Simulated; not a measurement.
**Geometry relaxation of SnCl₃ (charge −1)**

System: SnCl₃, charge −1, SMILES [Cl][Sn-]([Cl])[Cl].
Method: RKS PBE0-D4/def2-TZVPPD.

Figures and captions count atoms from 1; the log counts them from 0 in places.

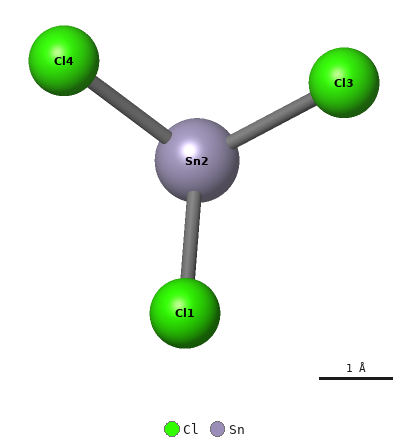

**Figure 1.** The input geometry (ball-and-stick view, seen on its broad side; atoms are numbered from 1 in the order of the input). Sticks mark near contacts. Bond lengths as drawn: Cl–Sn 2.54 Å.

## Key numbers

```tsv
quantity	value
outcome	converged
total energy	−43395.9545 eV
mean-field energy	−43395.7963 eV
SCF solution under orbital rotations	stable
largest force (length of the vector) at the end	0.001 eV/Å
hardware	4 threads of Intel Xeon (Sapphire Rapids), 64 GiB of memory available, shared host
wall time	21 s (CPU time 76 s)
peak memory	0.74 GiB
```

## Input
```yaml
crystal:
  periodic: [false, false, false]
  atoms:
    - { symbol: Cl, position_ang: [-1.1794474, -1.88522999, -0.63105079] }
    - { symbol: Sn, position_ang: [-0.00192217, -0.00111126, 0.60387748] }
    - { symbol: Cl, position_ang: [-1.04329137, 1.96698883, -0.62236096] }
    - { symbol: Cl, position_ang: [2.22478093, -0.07713759, -0.61988573] }
total_charge: -1
basis:
  gaussian: { orbitals: def2-TZVPPD.json }
hamiltonian:
  xc: pbe0
  dispersion: d4
relax:
  f_tol: 0.002
  max_steps: 150
```

Launched with:
```bash
dft run input.yaml --threads 4 --pin off --max-ram 10240MiB --backend cpu --events-out ev --progress --plain --runs-dir out
```

## Output
```
The last accepted step is kept in [file] (removed where the run ends without a failure and the disk answers)
Engine: dft, x86_64-unknown-linux-gnu
Functional definition: PBE0
  parameter a = 0.25
  parameter kappa = 0.804
  parameter beta = 0.06672455060314922
  exchange = (1 - a)*pbe_x(kappa = kappa, mu = beta*pi^2/3) + a*exact_x
  correlation = pbe_c(beta = beta)
1490 factors; their error is unknown
mean field evaluation 1: about -43394.9572 eV, gradient 1.6e1 eV
mean field evaluation 2: about -43394.4296 eV, gradient 2.2e1 eV
mean field evaluation 4: about -43395.5589 eV, gradient 5.9e-1 eV
mean field evaluation 8: about -43395.7398 eV, gradient 1.9e-1 eV
mean field -43395.73980948 eV, -1594.7640233094 hartree, gradient 7.1e-5 eV, S^2 0.000000; 0 other end points of the search recorded, 0 dependent functions left out
the calculation of the forces begins
reference -43395.73985209 eV, -1594.7640248753 hartree; 37, 37 occupied and 172, 172 virtual orbitals, 1490 factors
relax step   1: F+E_penalty+E_count = -43395.89339762 eV  Δ(F+E_penalty+E_count) = +0.000e0 eV  max|allowed force component| = 6.804e-1 eV/Å  Δτ_max = 0.0000 Å  (25 SCF iters, accepted)
these checks for a lower state are left out or cut short: starts, cluster_reference, orbital_swaps, neighbouring_geometries, increment
1490 factors; their error is unknown
mean field evaluation 16: about -43395.5784 eV, gradient 8.4e0 eV
mean field -43395.79557863 eV, -1594.7660727879 hartree, gradient 1.4e-5 eV, S^2 0.000000; 0 other end points of the search recorded, 0 dependent functions left out
the calculation of the forces begins
reference -43395.79562044 eV, -1594.7660743243 hartree; 37, 37 occupied and 172, 172 virtual orbitals, 1490 factors
relax step   2: F+E_penalty+E_count = -43395.95367123 eV  Δ(F+E_penalty+E_count) = -6.027e-2 eV  max|allowed force component| = 1.239e-1 eV/Å  Δτ_max = 0.0869 Å  (29 SCF iters, accepted)
these checks for a lower state are left out or cut short: starts, cluster_reference, orbital_swaps, neighbouring_geometries, increment
1490 factors; their error is unknown
mean field -43395.79537603 eV, -1594.7660653424 hartree, gradient 1.4e-5 eV, S^2 0.000000; 0 other end points of the search recorded, 0 dependent functions left out
the calculation of the forces begins
reference -43395.79541782 eV, -1594.7660668782 hartree; 37, 37 occupied and 172, 172 virtual orbitals, 1490 factors
relax step   3: F+E_penalty+E_count = -43395.95396762 eV  Δ(F+E_penalty+E_count) = -2.964e-4 eV  max|allowed force component| = 7.306e-2 eV/Å  Δτ_max = 0.0196 Å  (30 SCF iters, accepted)
these checks for a lower state are left out or cut short: starts, cluster_reference, orbital_swaps, neighbouring_geometries, increment
1490 factors; their error is unknown
mean field evaluation 32: about -43395.7962 eV, gradient 1.8e-1 eV
mean field -43395.79626849 eV, -1594.7660981397 hartree, gradient 1.4e-5 eV, S^2 0.000000; 0 other end points of the search recorded, 0 dependent functions left out
the calculation of the forces begins
reference -43395.79631032 eV, -1594.7660996771 hartree; 37, 37 occupied and 172, 172 virtual orbitals, 1490 factors
relax step   4: F+E_penalty+E_count = -43395.95441154 eV  Δ(F+E_penalty+E_count) = -4.439e-4 eV  max|allowed force component| = 3.112e-3 eV/Å  Δτ_max = 0.0105 Å  (31 SCF iters, accepted)
these checks for a lower state are left out or cut short: starts, cluster_reference, orbital_swaps, neighbouring_geometries, increment
1490 factors; their error is unknown
mean field -43395.79622518 eV, -1594.7660965483 hartree, gradient 3.6e-5 eV, S^2 0.000000; 0 other end points of the search recorded, 0 dependent functions left out
the calculation of the forces begins
reference -43395.79626701 eV, -1594.7660980854 hartree; 37, 37 occupied and 172, 172 virtual orbitals, 1490 factors
relax step   5: F+E_penalty+E_count = -43395.95441440 eV  Δ(F+E_penalty+E_count) = -2.860e-6 eV  max|allowed force component| = 6.496e-4 eV/Å  Δτ_max = 0.0008 Å  (20 SCF iters, accepted)
```

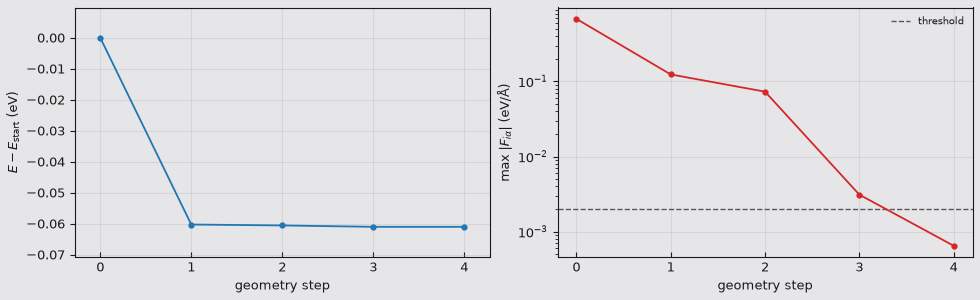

**Figure 2.** Progress of the relaxation, step by step (the first geometry is step 0 here and step 1 in the log).

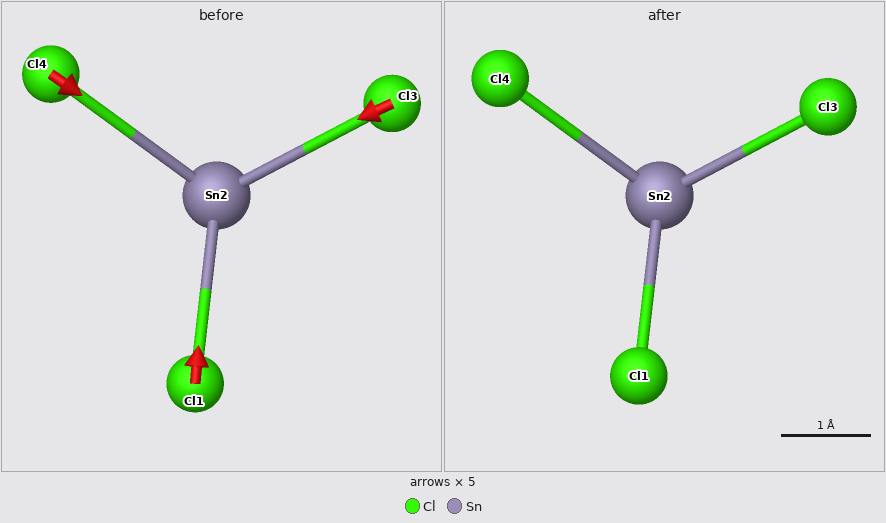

**Figure 3.** Before (left) and after (right) the relaxation, at one scale (ball-and-stick view, seen at a tilt). The red arrows give the displacements, magnified 5 times. After 4 geometry steps the energy has fallen by 0.061 eV. The largest force component goes from 0.68 to 0.00065 eV/Å. The largest moves after the best rigid fit, 0.088 Å, are those of Cl1, Cl3 and Cl4. By element the largest moves are Cl 0.088 Å, Sn 0.009 Å. Distances before and after: Cl1–Sn2 2.542 → 2.472 Å. (Atoms are counted from 1 in the order of the input.)

```
1490 factors; their error is unknown
mean field -43395.79622518 eV, -1594.7660965483 hartree, gradient 3.6e-5 eV, S^2 0.000000; 1 other end points of the search recorded, 0 dependent functions left out
the calculation of the forces begins
reference -43395.79626701 eV, -1594.7660980854 hartree; 37, 37 occupied and 172, 172 virtual orbitals, 1490 factors
Total energy: -43395.95445622 eV, -1594.7719114317 hartree
Atom 0 at    -1.132983    -1.810933    -0.633839 Å, force    -0.000205    -0.000328    -0.000220 eV/Å
Atom 1 at    -0.001929    -0.001125     0.613008 Å, force     0.000002     0.000003     0.000650 eV/Å
Atom 2 at    -1.002185     1.889602    -0.625486 Å, force    -0.000180     0.000338    -0.000215 eV/Å
Atom 3 at     2.137216    -0.074034    -0.623103 Å, force     0.000383    -0.000014    -0.000215 eV/Å
Dipole moment:    -0.001512    -0.001539     0.723775 e Å
```

## Trajectory as extended XYZ (Å, eV, eV/Å), 5 frames, from step=1 to step=5
```
4
Properties=species:S:1:pos:R:3:forces:R:3 step=1 energy=-43395.89340
Cl   -1.1794   -1.8852   -0.6311    0.2513   0.4021   0.2283
Sn   -0.0019   -0.0011    0.6039    0.0014   0.0014  -0.6804
Cl   -1.0433    1.9670   -0.6224    0.2223  -0.4198   0.2263
Cl    2.2248   -0.0771   -0.6199   -0.4751   0.0163   0.2258
4
Properties=species:S:1:pos:R:3:forces:R:3 step=2 energy=-43395.95367
Cl   -1.1334   -1.8116   -0.6307   -0.0213  -0.0341  -0.0415
Sn   -0.0019   -0.0011    0.6035   -0.0001   0.0000   0.1239
Cl   -1.0025    1.8903   -0.6223   -0.0188   0.0355  -0.0412
Cl    2.1380   -0.0740   -0.6199    0.0402  -0.0014  -0.0412
4
Properties=species:S:1:pos:R:3:forces:R:3 step=3 energy=-43395.95397
Cl   -1.1296   -1.8056   -0.6372    0.0023   0.0037   0.0244
Sn   -0.0019   -0.0011    0.6231    0.0001   0.0001  -0.0731
Cl   -0.9993    1.8841   -0.6289    0.0021  -0.0040   0.0243
Cl    2.1310   -0.0738   -0.6265   -0.0045   0.0001   0.0243
4
Properties=species:S:1:pos:R:3:forces:R:3 step=4 energy=-43395.95441
Cl   -1.1334   -1.8116   -0.6337    0.0016   0.0026   0.0007
Sn   -0.0019   -0.0011    0.6126    0.0000   0.0000  -0.0021
Cl   -1.0026    1.8903   -0.6253    0.0015  -0.0027   0.0007
Cl    2.1380   -0.0741   -0.6230   -0.0031   0.0001   0.0007
4
Properties=species:S:1:pos:R:3:forces:R:3 step=5 energy=-43395.95441
Cl   -1.1330   -1.8109   -0.6338   -0.0002  -0.0003  -0.0002
Sn   -0.0019   -0.0011    0.6130    0.0000   0.0000   0.0006
Cl   -1.0022    1.8896   -0.6255   -0.0002   0.0003  -0.0002
Cl    2.1372   -0.0740   -0.6231    0.0004   0.0000  -0.0002
```
